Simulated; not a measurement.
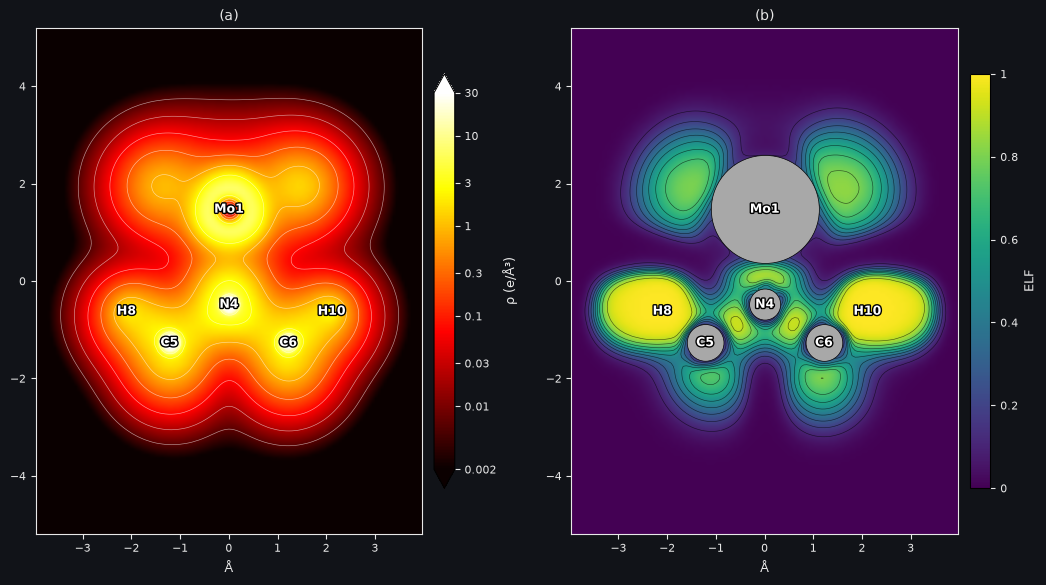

Figure. C4H12MoN2O2 (MoO2(NMe2)2). (a) electron density; (b) ELF on the plane of atoms Mo1, N4 and C5. Grey discs cover the atomic cores in the ELF map.

Geometry: PBE-D4/def2-SVP; core potentials replace the inner electrons of Mo.

The calculation used RKS PBE0-D4/def2-TZVP.

The calculation's input:

```
crystal:
  periodic: [false, false, false]
  atoms:
    - {symbol: Mo, position_ang: [1.085310, 0.007345, 0.774219]}
    - {symbol: O, position_ang: [0.964512, -0.040916, 2.484458]}
    - {symbol: O, position_ang: [2.661563, 0.065559, 0.100506]}
    - {symbol: N, position_ang: [0.128730, 1.595441, 0.160941]}
    - {symbol: C, position_ang: [0.425236, 2.259302, -1.097412]}
    - {symbol: C, position_ang: [-1.003977, 2.157120, 0.878753]}
    - {symbol: H, position_ang: [-0.409279, 2.144826, -1.829189]}
    - {symbol: H, position_ang: [1.345399, 1.843639, -1.551545]}
    - {symbol: H, position_ang: [0.581899, 3.351851, -0.938150]}
    - {symbol: H, position_ang: [-1.125148, 1.666897, 1.863995]}
    - {symbol: H, position_ang: [-0.857658, 3.248820, 1.052767]}
    - {symbol: H, position_ang: [-1.954490, 2.034434, 0.307550]}
    - {symbol: N, position_ang: [0.208305, -1.593159, 0.079631]}
    - {symbol: C, position_ang: [0.523695, -2.160541, -1.221184]}
    - {symbol: C, position_ang: [-0.879378, -2.262219, 0.773676]}
    - {symbol: H, position_ang: [0.745604, -3.249737, -1.132334]}
    - {symbol: H, position_ang: [1.411513, -1.665214, -1.659555]}
    - {symbol: H, position_ang: [-0.326729, -2.050085, -1.934904]}
    - {symbol: H, position_ang: [-1.013200, -1.841100, 1.788774]}
    - {symbol: H, position_ang: [-1.843791, -2.159973, 0.221892]}
    - {symbol: H, position_ang: [-0.668117, -3.352279, 0.877121]}
basis:
  gaussian: {orbitals: def2-TZVP, initial_orbitals: start.molden}
hamiltonian: {xc: pbe0, dispersion: d4}
scf: {omitted_lower_state_checks: [starts]}
output: {orbitals: {seedname: orbitals}}
```

Launched as:

```sh
dft run in.yaml --threads 2 --pin off --events-out ev --progress --plain --max-ram 32768MiB --backend cuda --devices 0, --max-vram 18GiB
```

> Read the bonding off the picture.

Atoms in the plane: Mo, N, C and H.
C–N (1.45 Å): ρ is about 1.9 e/Å³ halfway; the ELF peaks at about 0.90 between the atoms (localised, covalent bonding).
Mo–N (1.95 Å): the density is about 1.1 e/Å³ at the midpoint; the ELF peaks at about 0.85 in the valence shell of N, 0.6 Å from its nucleus, and is about 0.30 at the midpoint.
C–H (1.11 Å): ρ is about 2 e/Å³ halfway; the ELF climbs to about 1 towards the hydrogen, as it does in any bond to H; a covalent bond by its length.

Cost: the PBE0-D4/def2-TZVP single point behind this (21 atoms in its input) took 13 s of wall time on one NVIDIA H100 GPU, with 2 threads of AMD EPYC 7R13. The host and GPU were shared with other jobs. The program was a development build.
